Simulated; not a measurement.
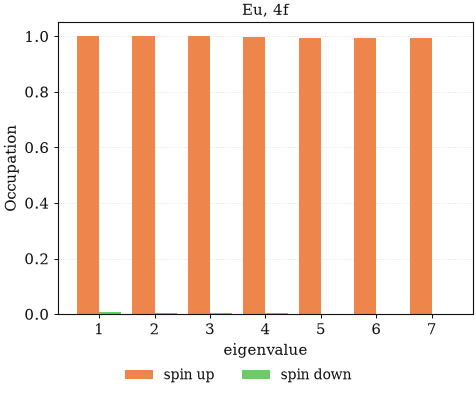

Eigenvalues of the local occupation matrix of the f shell (Löwdin-orthogonalised atomic projectors).

System: EuF₂ (slab), 3 atoms in the cell, 1T type.

```xyz
3
Lattice="3.4121 0.0000 0.0000 -1.7060 2.9550 0.0000 0.0000 0.0000 32.0000" Properties=species:S:1:pos:R:3 pbc="T T T"
Eu    0.0000    0.0000   16.0000
F     0.0000    1.9700   17.3893
F     1.7060    0.9850   14.6107
```

DFT PBE+U+D3(BJ), scalar-relativistic, plane waves, PAW, Ueff = 6 eV on Eu f, spin-polarised, 6×6×1 k mesh, Gaussian smearing of 0.1 eV.

> What configuration do these occupations show?

Counting eigenvalues over 0.6 as filled, Eu has 7 filled f states (f⁷), 7 up and 0 down; the eigenvalues sum to 7.0.

The run may have settled in a state above the lowest, so this need not be the ground state. The atoms aren't at rest in this cell (largest force 0.8 eV/Å), so the relaxed material can differ. The k mesh is coarse for this system. Spin-orbit coupling is left out, which matters for Eu. Open shells can settle in several states, and this one need not be the lowest.

Time and hardware: the PBE+U+D3(BJ) single point behind this (3 atoms in its input) took 5.5 s of wall time on 4 threads of Arm Neoverse V2, with a peak memory of 0.65 GiB. The host was shared with other jobs. The program was a development build.
